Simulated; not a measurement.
# Li started in the widest void in zincblende AlAs, 65 atoms, charge +1

How high is the barrier for this jump? The start is relaxed, a band joins it to the far end, and PBEsol and HSE06 are the levels used.

Program: an electronic-structure code, PAW, plane waves. These are calculated values, not measurements.

## 1. The system as built

65 atoms (32 Al, 32 As, 1 Li); a = 11.348 Å, b = 11.348 Å, c = 11.348 Å, α = 90.00°, β = 90.00°, γ = 90.00°. All atoms were shaken off their sites by about 0.02 Å along each axis. Defect site 1: (0.375, 0.375, 0.375).

The runs, in order: (2) PBEsol relaxation at the single k point (¼, ¼, ¼), on 1 × NVIDIA GB200 with 8 threads of Arm Neoverse-V2; (3) HSE06 single point at the single k point (¼, ¼, ¼), on 1 × NVIDIA GB200 with 8 threads of Arm Neoverse-V2; (4) PBEsol band at the single k point (¼, ¼, ¼), on 1 × NVIDIA GB200 with 8 threads of Arm Neoverse-V2; (5) HSE06 single point at the single k point (¼, ¼, ¼), on 1 × NVIDIA GB200 with 8 threads of Arm Neoverse-V2.

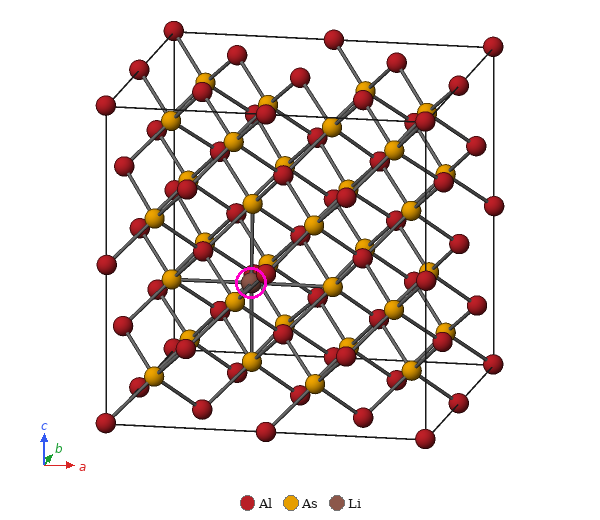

Start, viewed slightly off an axis; aluminium red, arsenic amber, lithium brown. Rings mark the defect. Atoms on faces are repeated.

## 2. Relaxing the atoms with PBEsol

Contents of in.yaml:

```yaml
crystal:
  lattice:
    - [11.348197, 0.000000, 0.000000]
    - [0.000000, 11.348197, 0.000000]
    - [0.000000, 0.000000, 11.348197]
  atoms:
    - { symbol: Al, position: [0.998324, 0.000727, 0.002717] }
    - { symbol: Al, position: [0.001123, 0.000894, 0.501156] }
    - { symbol: Al, position: [0.997087, 0.499509, 0.998121] }
    - { symbol: Al, position: [0.998304, 0.501119, 0.499053] }
    - { symbol: Al, position: [0.500255, 0.997428, 0.000822] }
    - { symbol: Al, position: [0.499902, 0.999101, 0.497621] }
    - { symbol: Al, position: [0.500313, 0.500270, 0.998001] }
    - { symbol: Al, position: [0.500954, 0.501069, 0.500853] }
    - { symbol: Al, position: [0.246767, 0.251714, 0.998891] }
    - { symbol: Al, position: [0.249334, 0.252268, 0.497085] }
    - { symbol: Al, position: [0.250055, 0.749499, 0.997987] }
    - { symbol: Al, position: [0.247948, 0.748229, 0.500176] }
    - { symbol: Al, position: [0.751297, 0.248070, 0.999507] }
    - { symbol: Al, position: [0.749478, 0.249686, 0.500642] }
    - { symbol: Al, position: [0.749967, 0.748172, 0.999738] }
    - { symbol: Al, position: [0.747806, 0.750024, 0.501653] }
    - { symbol: Al, position: [0.248691, 0.001337, 0.248560] }
    - { symbol: Al, position: [0.253188, 0.998937, 0.751883] }
    - { symbol: Al, position: [0.249799, 0.500312, 0.251062] }
    - { symbol: Al, position: [0.248899, 0.501543, 0.752197] }
    - { symbol: Al, position: [0.750601, 0.999658, 0.250543] }
    - { symbol: Al, position: [0.751080, 0.003055, 0.749881] }
    - { symbol: Al, position: [0.747156, 0.499678, 0.250554] }
    - { symbol: Al, position: [0.749641, 0.500261, 0.746712] }
    - { symbol: Al, position: [0.998732, 0.252450, 0.249285] }
    - { symbol: Al, position: [0.002716, 0.251328, 0.752506] }
    - { symbol: Al, position: [0.000992, 0.749838, 0.247190] }
    - { symbol: Al, position: [0.999031, 0.747463, 0.749613] }
    - { symbol: Al, position: [0.500248, 0.250244, 0.248945] }
    - { symbol: Al, position: [0.500367, 0.252670, 0.748746] }
    - { symbol: Al, position: [0.502327, 0.748923, 0.247510] }
    - { symbol: Al, position: [0.501118, 0.749275, 0.750850] }
    - { symbol: As, position: [0.122425, 0.128497, 0.125462] }
    - { symbol: As, position: [0.124553, 0.124906, 0.624114] }
    - { symbol: As, position: [0.128062, 0.625362, 0.125300] }
    - { symbol: As, position: [0.124517, 0.622680, 0.626294] }
    - { symbol: As, position: [0.626602, 0.125947, 0.127457] }
    - { symbol: As, position: [0.623566, 0.126692, 0.627071] }
    - { symbol: As, position: [0.626662, 0.623501, 0.126070] }
    - { symbol: As, position: [0.624771, 0.624593, 0.622503] }
    - { symbol: As, position: [0.375597, 0.375935, 0.126531] }
    - { symbol: As, position: [0.378070, 0.376323, 0.623845] }
    - { symbol: As, position: [0.373602, 0.872188, 0.127051] }
    - { symbol: As, position: [0.373644, 0.874920, 0.625168] }
    - { symbol: As, position: [0.875745, 0.376558, 0.123409] }
    - { symbol: As, position: [0.874289, 0.377061, 0.626594] }
    - { symbol: As, position: [0.876244, 0.875688, 0.125577] }
    - { symbol: As, position: [0.876451, 0.874169, 0.625096] }
    - { symbol: As, position: [0.376415, 0.125662, 0.374073] }
    - { symbol: As, position: [0.372226, 0.124825, 0.877609] }
    - { symbol: As, position: [0.374687, 0.624353, 0.375269] }
    - { symbol: As, position: [0.373403, 0.625744, 0.876594] }
    - { symbol: As, position: [0.874602, 0.122323, 0.374663] }
    - { symbol: As, position: [0.874393, 0.126728, 0.875692] }
    - { symbol: As, position: [0.877305, 0.625771, 0.374864] }
    - { symbol: As, position: [0.871732, 0.622775, 0.877261] }
    - { symbol: As, position: [0.125207, 0.374607, 0.373822] }
    - { symbol: As, position: [0.123185, 0.374119, 0.872983] }
    - { symbol: As, position: [0.122533, 0.877077, 0.371638] }
    - { symbol: As, position: [0.124974, 0.871684, 0.876270] }
    - { symbol: As, position: [0.629044, 0.375220, 0.374932] }
    - { symbol: As, position: [0.625812, 0.378514, 0.876922] }
    - { symbol: As, position: [0.624241, 0.875047, 0.377814] }
    - { symbol: As, position: [0.625466, 0.875240, 0.873622] }
    - { symbol: Li, position: [0.374711, 0.373502, 0.375737] }
  symmetry: { detect: false }
kpoints:
  mp_grid: { grid: [1, 1, 1], shift: [0.25, 0.25, 0.25] }
hamiltonian:
  xc: pbesol
total_charge: 1
scf:
  occupations: { method: fermi_dirac, width: 0.01 }
relax:
  f_tol: 0.03
  max_steps: 80
  escape_saddle: false
  adjacent_minimum: "off"
output:
  forces: true
  eigenvalues: true
  populations: true
  charged_corrections: { epsilon: 10.1 }
```

Run with:

```sh
$ dft run in.yaml --threads 8 --pin off --max-ram 118750MiB --runs-dir r --events-out ev --progress --plain --backend cuda --devices 0, --max-vram 170GiB
```

From the report of the run (the log itself wasn't saved):

| item | value |
| --- | --- |
| plane waves | 28425 |
| k points | 1 |
| bands | 354 |
| electrons | 578 |
| SCF iterations of the last step | 5 |
| free energy (eV) | -171040.4682 |
| E at zero smearing (eV) | -171040.4682 |
| Fermi energy (eV) | 7.051 |
| largest force (eV/Å) | 0.013 on atom 34 |
| monopole term (eV) | 0.178 |

Wall time 5.2 s (1 × NVIDIA GB200 with 8 threads of Arm Neoverse-V2, shared host); peak host memory 2 GiB.

Recorded steps of the relaxation:

| accepted step | energy change (eV) | largest force component (eV/Å) | SCF cycles |
| --- | --- | --- | --- |
| 1 | 0.000 | 1.179 | 6 |
| 2 | -0.719 | 0.226 | 5 |
| 3 | -0.753 | 0.037 | 5 |
| 4 | -0.754 | 0.009 | 5 |

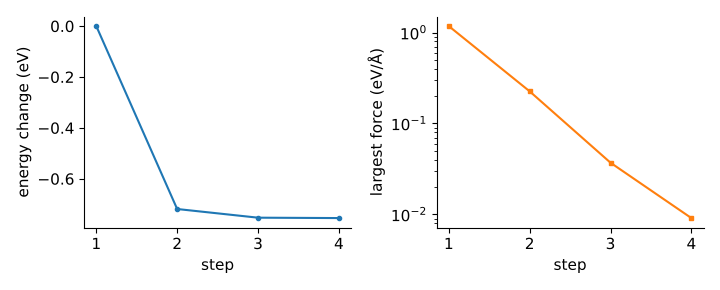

Energy and largest force component along the relaxation.

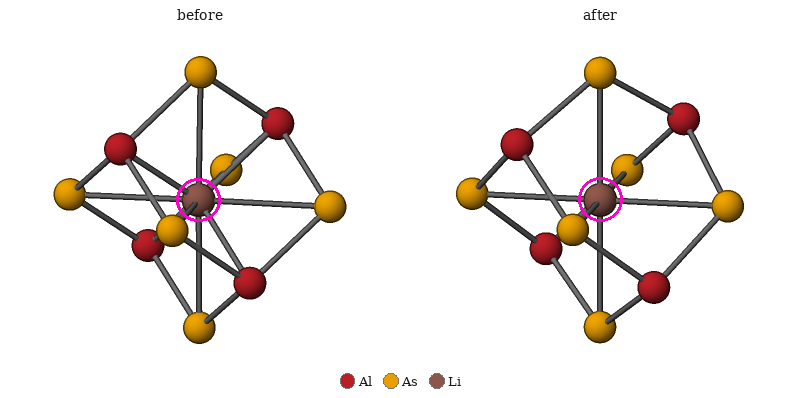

Close-up of the defect before (left) and after (right) the relaxation. The placed atom is ringed.

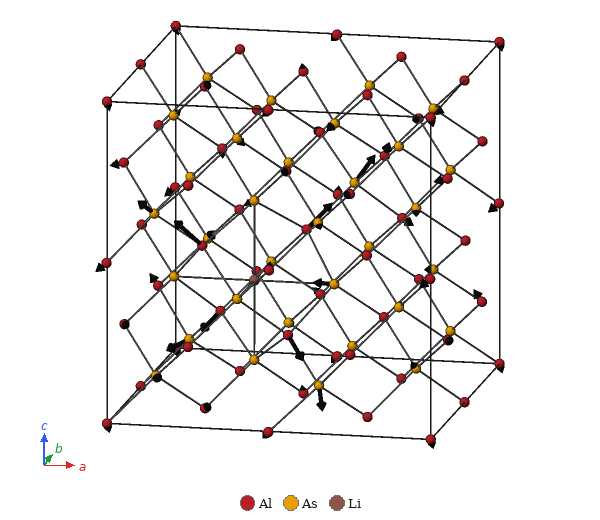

The relaxed cell; black arrows show the larger shifts of the atoms, drawn 10 times longer.

The shell about the placed atom Li65 (Å):

| atom | before (Å) | after (Å) | own shift (Å) |
| --- | --- | --- | --- |
| Al29 | 2.461 | 2.604 | 0.138 |
| Al10 | 2.411 | 2.605 | 0.177 |
| Al19 | 2.466 | 2.609 | 0.156 |
| Al8 | 2.483 | 2.617 | 0.146 |
| As61 | 2.886 | 2.803 | 0.078 |
| As51 | 2.847 | 2.803 | 0.023 |
| As42 | 2.816 | 2.805 | 0.040 |
| As41 | 2.828 | 2.809 | 0.018 |

Spacing of the frontier levels at the single k point (¼, ¼, ¼): 1.93 eV (6.082 to 8.017 eV).

## 3. HSE06 on the final geometry

Contents of in.yaml:

```yaml
crystal:
  lattice:
    - [11.348197, 0.000000, 0.000000]
    - [0.000000, 11.348197, 0.000000]
    - [0.000000, 0.000000, 11.348197]
  atoms:
    - { symbol: Al, position: [0.999732, 0.999885, 0.999887] }
    - { symbol: Al, position: [0.998301, 0.998489, 0.498632] }
    - { symbol: Al, position: [0.998165, 0.498534, 0.998349] }
    - { symbol: Al, position: [0.000696, 0.500341, 0.500266] }
    - { symbol: Al, position: [0.498421, 0.998517, 0.998396] }
    - { symbol: Al, position: [0.500186, 0.000873, 0.500321] }
    - { symbol: Al, position: [0.500126, 0.500398, 0.000826] }
    - { symbol: Al, position: [0.508266, 0.508443, 0.508401] }
    - { symbol: Al, position: [0.249478, 0.249688, 0.000704] }
    - { symbol: Al, position: [0.242469, 0.242707, 0.507345] }
    - { symbol: Al, position: [0.250713, 0.751536, 0.998389] }
    - { symbol: Al, position: [0.249548, 0.749227, 0.500252] }
    - { symbol: Al, position: [0.751266, 0.250908, 0.998469] }
    - { symbol: Al, position: [0.749121, 0.249788, 0.500253] }
    - { symbol: Al, position: [0.749771, 0.750025, 0.000066] }
    - { symbol: Al, position: [0.751621, 0.751898, 0.498819] }
    - { symbol: Al, position: [0.249430, 0.000704, 0.249602] }
    - { symbol: Al, position: [0.250831, 0.998583, 0.751394] }
    - { symbol: Al, position: [0.242198, 0.507745, 0.242326] }
    - { symbol: Al, position: [0.249620, 0.500330, 0.749192] }
    - { symbol: Al, position: [0.751233, 0.998545, 0.250891] }
    - { symbol: Al, position: [0.749885, 0.000142, 0.749986] }
    - { symbol: Al, position: [0.748963, 0.500307, 0.249778] }
    - { symbol: Al, position: [0.751771, 0.498825, 0.751803] }
    - { symbol: Al, position: [0.000561, 0.249665, 0.249620] }
    - { symbol: Al, position: [0.998447, 0.250868, 0.751370] }
    - { symbol: Al, position: [0.998174, 0.751487, 0.250935] }
    - { symbol: Al, position: [0.999965, 0.750041, 0.749957] }
    - { symbol: Al, position: [0.507227, 0.242635, 0.242562] }
    - { symbol: Al, position: [0.500191, 0.249851, 0.749200] }
    - { symbol: Al, position: [0.500022, 0.749236, 0.249743] }
    - { symbol: Al, position: [0.498675, 0.751917, 0.751805] }
    - { symbol: As, position: [0.124655, 0.124887, 0.124783] }
    - { symbol: As, position: [0.120329, 0.120420, 0.629305] }
    - { symbol: As, position: [0.119855, 0.629699, 0.120047] }
    - { symbol: As, position: [0.124870, 0.625238, 0.625232] }
    - { symbol: As, position: [0.629226, 0.120430, 0.120362] }
    - { symbol: As, position: [0.625120, 0.125082, 0.625241] }
    - { symbol: As, position: [0.625044, 0.625288, 0.125075] }
    - { symbol: As, position: [0.630606, 0.630735, 0.630768] }
    - { symbol: As, position: [0.374841, 0.375161, 0.127674] }
    - { symbol: As, position: [0.375076, 0.375302, 0.622353] }
    - { symbol: As, position: [0.374835, 0.875035, 0.125901] }
    - { symbol: As, position: [0.374932, 0.875134, 0.624129] }
    - { symbol: As, position: [0.874762, 0.375060, 0.125996] }
    - { symbol: As, position: [0.875030, 0.375099, 0.624197] }
    - { symbol: As, position: [0.874814, 0.875113, 0.124757] }
    - { symbol: As, position: [0.875142, 0.875311, 0.625503] }
    - { symbol: As, position: [0.374862, 0.127736, 0.374988] }
    - { symbol: As, position: [0.374891, 0.126104, 0.874954] }
    - { symbol: As, position: [0.375008, 0.622394, 0.375230] }
    - { symbol: As, position: [0.374939, 0.624273, 0.875100] }
    - { symbol: As, position: [0.874841, 0.125977, 0.374994] }
    - { symbol: As, position: [0.874941, 0.124859, 0.875052] }
    - { symbol: As, position: [0.874900, 0.624194, 0.375129] }
    - { symbol: As, position: [0.875111, 0.625604, 0.875281] }
    - { symbol: As, position: [0.127536, 0.375133, 0.374959] }
    - { symbol: As, position: [0.125827, 0.375077, 0.874952] }
    - { symbol: As, position: [0.125752, 0.874979, 0.374972] }
    - { symbol: As, position: [0.124628, 0.875187, 0.874954] }
    - { symbol: As, position: [0.622167, 0.375230, 0.375238] }
    - { symbol: As, position: [0.624071, 0.375204, 0.875167] }
    - { symbol: As, position: [0.623997, 0.875142, 0.375068] }
    - { symbol: As, position: [0.625354, 0.875368, 0.875284] }
    - { symbol: Li, position: [0.375202, 0.375370, 0.375181] }
  symmetry: { detect: false }
kpoints:
  mp_grid: { grid: [1, 1, 1], shift: [0.25, 0.25, 0.25] }
hamiltonian:
  xc: hse06
total_charge: 1
scf:
  occupations: { method: fermi_dirac, width: 0.01 }
output:
  forces: true
  eigenvalues: true
  populations: true
  charged_corrections: { epsilon: 10.1 }
  eigenstates: { kpoints: [[0.25, 0.25, 0.25]], e_range: [-6.0, 6.0], localisation: true }
```

Run with:

```sh
$ dft run in.yaml --threads 8 --pin off --max-ram 118750MiB --runs-dir r --events-out ev --progress --plain --backend cuda --devices 0, --max-vram 170GiB
```

Only the run's report was kept, not its log:

| item | value |
| --- | --- |
| plane waves | 28425 |
| k points | 1 |
| bands | 354 |
| electrons | 578 |
| SCF iterations | 20 |
| outer exchange loops | 2 |
| free energy (eV) | -172894.6648 |
| E at zero smearing (eV) | -172894.6648 |
| Fermi energy (eV) | 7.073 |
| largest force (eV/Å) | 0.069 on atom 40 |
| monopole term (eV) | 0.178 |

Wall time 23 s (1 × NVIDIA GB200 with 8 threads of Arm Neoverse-V2, shared host); peak host memory 4.4 GiB.

At the single k point (¼, ¼, ¼) the filled levels end at 5.708 eV and the empty ones begin at 8.436 eV, a spacing of 2.73 eV.

The states next to the gap (eigenstates.tsv), from the top filled level:

| level (eV) | spin | filling | atoms sharing it | main element | its share | largest atom |
| --- | --- | --- | --- | --- | --- | --- |
| -0.35 | both | 2.00 | 48.0 | As | 0.71 | – |
| -0.35 | both | 2.00 | 48.0 | As | 0.71 | – |
| -0.34 | both | 2.00 | 46.8 | As | 0.71 | – |
| 0.00 | both | 2.00 | 52.5 | As | 0.73 | – |
| 0.00 | both | 2.00 | 52.5 | As | 0.73 | – |
| 2.73 | both | 0.00 | 58.4 | Al | 0.60 | – |
| 2.74 | both | 0.00 | 58.7 | Al | 0.63 | – |
| 2.74 | both | 0.00 | 58.7 | Al | 0.63 | – |

The largest force by HSE06 is only 0.07 eV/Å (on As40), so the positions lie close to this level's own in this cell.

## 4. The band

in.yaml: that of step 3 with these lines changed.

```diff
@@ -75,3 +75,3 @@
 hamiltonian:
-  xc: hse06
+  xc: pbesol
 total_charge: 1
@@ -79,7 +79,72 @@
   occupations: { method: fermi_dirac, width: 0.01 }
-output:
-  forces: true
-  eigenvalues: true
-  populations: true
-  charged_corrections: { epsilon: 10.1 }
-  eigenstates: { kpoints: [[0.25, 0.25, 0.25]], e_range: [-6.0, 6.0], localisation: true }
+neb:
+  images: 5
+  f_tol: 0.06
+  max_iterations: 90
+  relax_end_points: true
+  final_atoms:
+    - { symbol: Al, position: [0.999732, 0.999885, 0.999887] }
+    - { symbol: Al, position: [0.998301, 0.998489, 0.498632] }
+    - { symbol: Al, position: [0.998165, 0.498534, 0.998349] }
+    - { symbol: Al, position: [0.000696, 0.500341, 0.500266] }
+    - { symbol: Al, position: [0.498421, 0.998517, 0.998396] }
+    - { symbol: Al, position: [0.500186, 0.000873, 0.500321] }
+    - { symbol: Al, position: [0.500126, 0.500398, 0.000826] }
+    - { symbol: Al, position: [0.508266, 0.508443, 0.508401] }
+    - { symbol: Al, position: [0.249478, 0.249688, 0.000704] }
+    - { symbol: Al, position: [0.242469, 0.242707, 0.507345] }
+    - { symbol: Al, position: [0.250713, 0.751536, 0.998389] }
+    - { symbol: Al, position: [0.249548, 0.749227, 0.500252] }
+    - { symbol: Al, position: [0.751266, 0.250908, 0.998469] }
+    - { symbol: Al, position: [0.749121, 0.249788, 0.500253] }
+    - { symbol: Al, position: [0.749771, 0.750025, 0.000066] }
+    - { symbol: Al, position: [0.751621, 0.751898, 0.498819] }
+    - { symbol: Al, position: [0.249430, 0.000704, 0.249602] }
+    - { symbol: Al, position: [0.250831, 0.998583, 0.751394] }
+    - { symbol: Al, position: [0.242198, 0.507745, 0.242326] }
+    - { symbol: Al, position: [0.249620, 0.500330, 0.749192] }
+    - { symbol: Al, position: [0.751233, 0.998545, 0.250891] }
+    - { symbol: Al, position: [0.749885, 0.000142, 0.749986] }
+    - { symbol: Al, position: [0.748963, 0.500307, 0.249778] }
+    - { symbol: Al, position: [0.751771, 0.498825, 0.751803] }
+    - { symbol: Al, position: [0.000561, 0.249665, 0.249620] }
+    - { symbol: Al, position: [0.998447, 0.250868, 0.751370] }
+    - { symbol: Al, position: [0.998174, 0.751487, 0.250935] }
+    - { symbol: Al, position: [0.999965, 0.750041, 0.749957] }
+    - { symbol: Al, position: [0.507227, 0.242635, 0.242562] }
+    - { symbol: Al, position: [0.500191, 0.249851, 0.749200] }
+    - { symbol: Al, position: [0.500022, 0.749236, 0.249743] }
+    - { symbol: Al, position: [0.498675, 0.751917, 0.751805] }
+    - { symbol: As, position: [0.124655, 0.124887, 0.124783] }
+    - { symbol: As, position: [0.120329, 0.120420, 0.629305] }
+    - { symbol: As, position: [0.119855, 0.629699, 0.120047] }
+    - { symbol: As, position: [0.124870, 0.625238, 0.625232] }
+    - { symbol: As, position: [0.629226, 0.120430, 0.120362] }
+    - { symbol: As, position: [0.625120, 0.125082, 0.625241] }
+    - { symbol: As, position: [0.625044, 0.625288, 0.125075] }
+    - { symbol: As, position: [0.630606, 0.630735, 0.630768] }
+    - { symbol: As, position: [0.374841, 0.375161, 0.127674] }
+    - { symbol: As, position: [0.375076, 0.375302, 0.622353] }
+    - { symbol: As, position: [0.374835, 0.875035, 0.125901] }
+    - { symbol: As, position: [0.374932, 0.875134, 0.624129] }
+    - { symbol: As, position: [0.874762, 0.375060, 0.125996] }
+    - { symbol: As, position: [0.875030, 0.375099, 0.624197] }
+    - { symbol: As, position: [0.874814, 0.875113, 0.124757] }
+    - { symbol: As, position: [0.875142, 0.875311, 0.625503] }
+    - { symbol: As, position: [0.374862, 0.127736, 0.374988] }
+    - { symbol: As, position: [0.374891, 0.126104, 0.874954] }
+    - { symbol: As, position: [0.375008, 0.622394, 0.375230] }
+    - { symbol: As, position: [0.374939, 0.624273, 0.875100] }
+    - { symbol: As, position: [0.874841, 0.125977, 0.374994] }
+    - { symbol: As, position: [0.874941, 0.124859, 0.875052] }
+    - { symbol: As, position: [0.874900, 0.624194, 0.375129] }
+    - { symbol: As, position: [0.875111, 0.625604, 0.875281] }
+    - { symbol: As, position: [0.127536, 0.375133, 0.374959] }
+    - { symbol: As, position: [0.125827, 0.375077, 0.874952] }
+    - { symbol: As, position: [0.125752, 0.874979, 0.374972] }
+    - { symbol: As, position: [0.124628, 0.875187, 0.874954] }
+    - { symbol: As, position: [0.622167, 0.375230, 0.375238] }
+    - { symbol: As, position: [0.624071, 0.375204, 0.875167] }
+    - { symbol: As, position: [0.623997, 0.875142, 0.375068] }
+    - { symbol: As, position: [0.625354, 0.875368, 0.875284] }
+    - { symbol: Li, position: [0.500202, 0.500370, 0.250181] }
```

Run with:

```sh
$ dft run in.yaml --threads 8 --pin off --max-ram 118750MiB --runs-dir r --events-out ev --progress --plain --backend cuda --devices 0, --max-vram 170GiB
```

Only the run's report was kept, not its log:

| item | value |
| --- | --- |
| plane waves | 28425 |
| k points | 1 |
| bands | 354 |
| electrons | 578 |
| SCF iterations of the last step | 7 |
| free energy (eV) | -171040.0801 |
| E at zero smearing (eV) | -171040.0801 |
| Fermi energy (eV) | 7.020 |
| largest force (eV/Å) | 0.017 on atom 25 |

Run time: 25 s. Hardware: 1 × NVIDIA GB200 with 8 threads of Arm Neoverse-V2, shared host; peak host memory 2.9 GiB.

The converged band, image by image:

| image | path (Å) | energy (eV) | Li65: x | y | z (Å) |
| --- | --- | --- | --- | --- | --- |
| 0 | 0.00 | 0.000 | 4.258 | 4.260 | 4.258 |
| 1 | 0.40 | 0.091 | 4.465 | 4.468 | 4.053 |
| 2 | 0.81 | 0.286 | 4.693 | 4.695 | 3.825 |
| 3 | 1.21 | 0.388 | 4.922 | 4.925 | 3.595 |
| 4 | 1.67 | 0.239 | 5.183 | 5.185 | 3.334 |
| 5 | 2.13 | -0.087 | 5.442 | 5.445 | 3.075 |
| 6 | 2.59 | -0.259 | 5.677 | 5.680 | 2.847 |

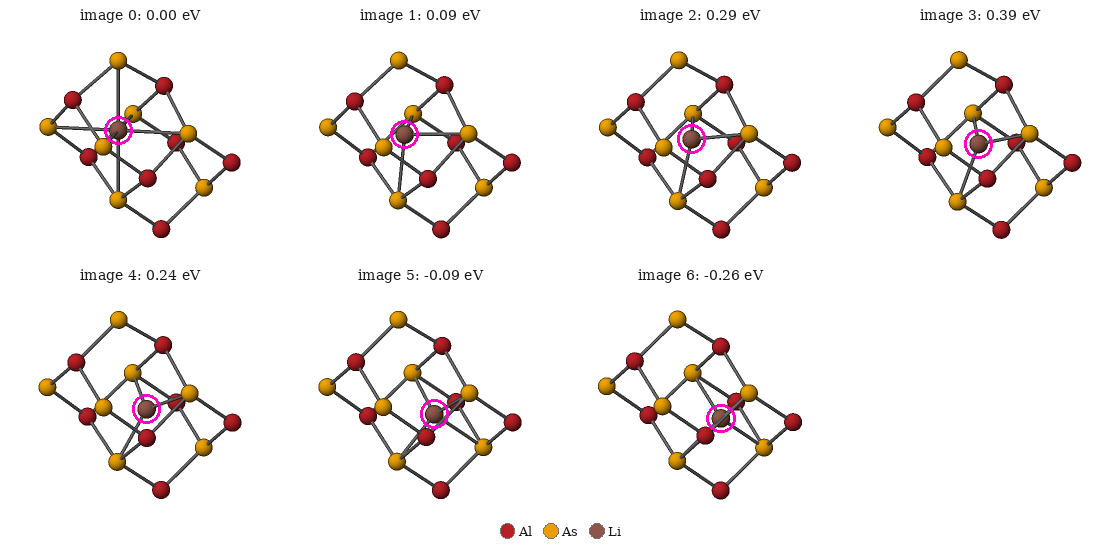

The atoms about the path in each image; Li65 is ringed.

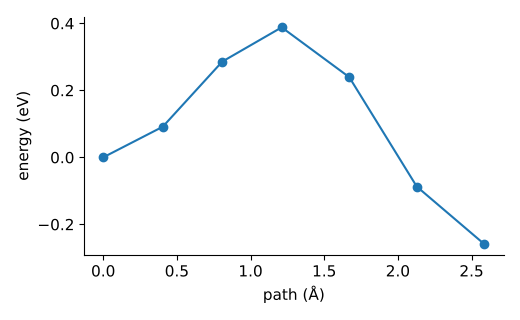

Energy along the path.

At the highest image the nearest atoms to Li65 are As61 at 2.40 Å, As51 at 2.40 Å, As41 at 2.41 Å, Al29 at 2.52 Å, Al19 at 2.52 Å.

The barrier read from these images is 0.39 eV, at the single k point (¼, ¼, ¼) in a cell of 65 atoms; the order of the top was left open.

(Continued in part 2 of 2.)
